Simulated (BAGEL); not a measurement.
**AlHOF2 (SMILES [OH][Al]([F])[F]) at HF/6-31G(d) (density fitting with qzvpp-jkfit, spherical functions)**

Aim: the vertical singlet–triplet gap of AlHOF2 at HF/6-31G* (density fitting with qzvpp-jkfit, spherical functions), from 2 runs. 

The results are computed with BAGEL 1.2.2.

## 1. Starting point

AlHOF2 has 5 atoms, charge 0, and is taken as a singlet. SMILES: `[OH][Al]([F])[F]`. Geometry: relaxed at PBE0-D4/def2-TZVP.

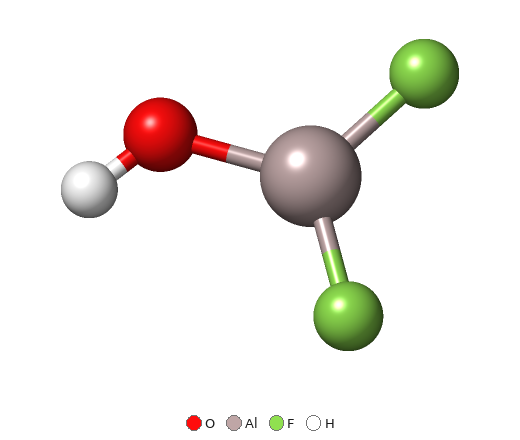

Viewed from a chosen angle; oxygen red, aluminium light grey, fluorine green, hydrogen white.

## 2. The energy at HF/6-31G(d) (density fitting with qzvpp-jkfit, spherical functions)

File hf.json:

```json
{ "bagel" : [

{
  "title" : "molecule",
  "basis" : "6-31gs.json",
  "df_basis" : "qzvpp-jkfit",
  "angstrom" : true,
  "geometry" : [
    { "atom" : "O", "xyz" : [       0.004500,       1.227000,       0.002400 ] },
    { "atom" : "Al", "xyz" : [       0.185700,      -0.435200,       0.092100 ] },
    { "atom" : "F", "xyz" : [       1.487400,      -1.050600,       0.862600 ] },
    { "atom" : "F", "xyz" : [      -0.897900,      -1.471800,      -0.566700 ] },
    { "atom" : "H", "xyz" : [      -0.729900,       1.657100,      -0.431800 ] }
  ]
},

{ "title" : "hf" },

{ "title" : "print", "file" : "orbitals.molden", "orbitals" : true }

]}
```

The basis set 6-31G* is read from a file made from the Basis Set Exchange's data (not shown).

Launch:

```
$ BAGEL_NUM_THREADS=1 BAGEL hf.json > hf.out
```

What it wrote:

```text
* using 1 threads per process

  ===============================================================
  ===============================================================

  *** Geometry ***

  { "atom" : "O", "xyz" : [      0.008504,      2.318694,      0.004535 ] },
  { "atom" : "Al", "xyz" : [      0.350922,     -0.822409,      0.174044 ] },
  { "atom" : "F", "xyz" : [      2.810779,     -1.985346,      1.630078 ] },
  { "atom" : "F", "xyz" : [     -1.696785,     -2.781299,     -1.070908 ] },
  { "atom" : "H", "xyz" : [     -1.379311,      3.131465,     -0.815984 ] },

  Number of auxiliary basis functions:      377

  Since a DF basis is specified, we compute 2- and 3-index integrals:
    o Being stored without compression. Storage requirement is 0.012 GB

  Number of basis functions:       62
  Number of electrons      :       40

    * METHOD: MOLECULE                             0.10

  *** RHF ***

  === Nuclear Repulsion ===
   160.4774987673

      * DIIS with orbital gradients will be used.

  === RHF iteration (6-31gs.json) ===
      0       -516.08325159          0.03475041           0.02
      1       -516.29258677          0.02257095           0.02
      2       -516.42668766          0.00097408           0.02
      3       -516.42710638          0.00027410           0.02
      4       -516.42713523          0.00011439           0.02
      5       -516.42714096          0.00002768           0.02
      6       -516.42714157          0.00000670           0.02
      7       -516.42714161          0.00000144           0.02
      8       -516.42714161          0.00000046           0.02
      9       -516.42714161          0.00000021           0.02
     10       -516.42714161          0.00000005           0.02
     11       -516.42714161          0.00000001           0.02
     12       -516.42714161          0.00000001           0.02
    * SCF iteration converged.

    * Permanent dipole moment:
           (    0.591551,    -0.493763,     0.347891) a.u.

    * METHOD: HF                                   0.35

    * METHOD: PRINT                                0.01

  ===============================================================
```

It took 0.6 s on 1 thread of Arm Neoverse V2, shared host.

## 3. The triplet, same level

hf.json, as its differences from that of step 2:

```diff
@@ -16,5 +16,12 @@
 
-{ "title" : "hf" },
+{
+  "title" : "uhf",
+  "nopen" : 2
+},
 
-{ "title" : "print", "file" : "orbitals.molden", "orbitals" : true }
+{
+  "title" : "print",
+  "file" : "orbitals.molden",
+  "orbitals" : true
+}
```

The basis set 6-31G* is read from a file made from the Basis Set Exchange's data (not shown).

Launch:

```
$ BAGEL_NUM_THREADS=1 BAGEL hf.json > hf.out
```

What it wrote:

```text
* using 1 threads per process

  ===============================================================
  ===============================================================

  *** Geometry ***

  { "atom" : "O", "xyz" : [      0.008504,      2.318694,      0.004535 ] },
  { "atom" : "Al", "xyz" : [      0.350922,     -0.822409,      0.174044 ] },
  { "atom" : "F", "xyz" : [      2.810779,     -1.985346,      1.630078 ] },
  { "atom" : "F", "xyz" : [     -1.696785,     -2.781299,     -1.070908 ] },
  { "atom" : "H", "xyz" : [     -1.379311,      3.131465,     -0.815984 ] },

  Number of auxiliary basis functions:      377

  Since a DF basis is specified, we compute 2- and 3-index integrals:
    o Being stored without compression. Storage requirement is 0.012 GB

  Number of basis functions:       62
  Number of electrons      :       40

    * METHOD: MOLECULE                             0.10

  *** Open-shell HF ***

  === Nuclear Repulsion ===
   160.4774987673

      * DIIS with orbital gradients will be used.

  === UHF iteration (6-31gs.json) ===
      0       -515.89279419          0.05791131           0.04
      1       -516.07287551          0.03976916           0.04
      2       -516.14157680          0.02478932           0.05
      3       -516.18607882          0.00100451           0.04
      4       -516.18685923          0.00048362           0.05
      5       -516.18704705          0.00027721           0.04
      6       -516.18715178          0.00011337           0.04
      7       -516.18716519          0.00003786           0.04
      8       -516.18716690          0.00001710           0.04
      9       -516.18716721          0.00000716           0.04
     10       -516.18716730          0.00000212           0.04
     11       -516.18716731          0.00000115           0.04
     12       -516.18716731          0.00000065           0.05
     13       -516.18716731          0.00000027           0.05
     14       -516.18716731          0.00000013           0.05
     15       -516.18716731          0.00000009           0.04
     16       -516.18716731          0.00000007           0.04
     17       -516.18716731          0.00000007           0.04
     18       -516.18716731          0.00000006           0.04
     19       -516.18716731          0.00000005           0.04
     20       -516.18716731          0.00000004           0.04
     21       -516.18716731          0.00000003           0.04
     22       -516.18716731          0.00000002           0.04
     23       -516.18716731          0.00000001           0.04
     24       -516.18716731          0.00000001           0.04
     25       -516.18716731          0.00000001           0.04
    * SCF iteration converged.

    * S^2 (UHF) is 2.0062

    * Permanent dipole moment:
           (    0.398545,    -1.712200,     0.219557) a.u.

    * METHOD: UHF                                  1.22

    * METHOD: PRINT                                0.01

  ===============================================================
```

It took 1.5 s on 1 thread of Arm Neoverse V2, shared host.

## 4. Summary of results

At HF/6-31G* (density fitting with qzvpp-jkfit, spherical functions):

| quantity | value |
| --- | --- |
| singlet: total energy | -516.42714 Eh |
| singlet: dipole moment | 2.15 D |
| singlet: HOMO energy | -14.17 eV |
| singlet: LUMO energy | 2.12 eV |
| singlet: HOMO–LUMO gap | 16.28 eV |
| triplet: total energy | -516.18717 Eh |
| triplet: dipole moment | 4.50 D |
| triplet: ⟨S²⟩ | 2.006 |
| vertical energy of the triplet above the singlet | 6.530 eV |

In words: At this shape the triplet lies 6.53 eV (151 kcal/mol) above the singlet.
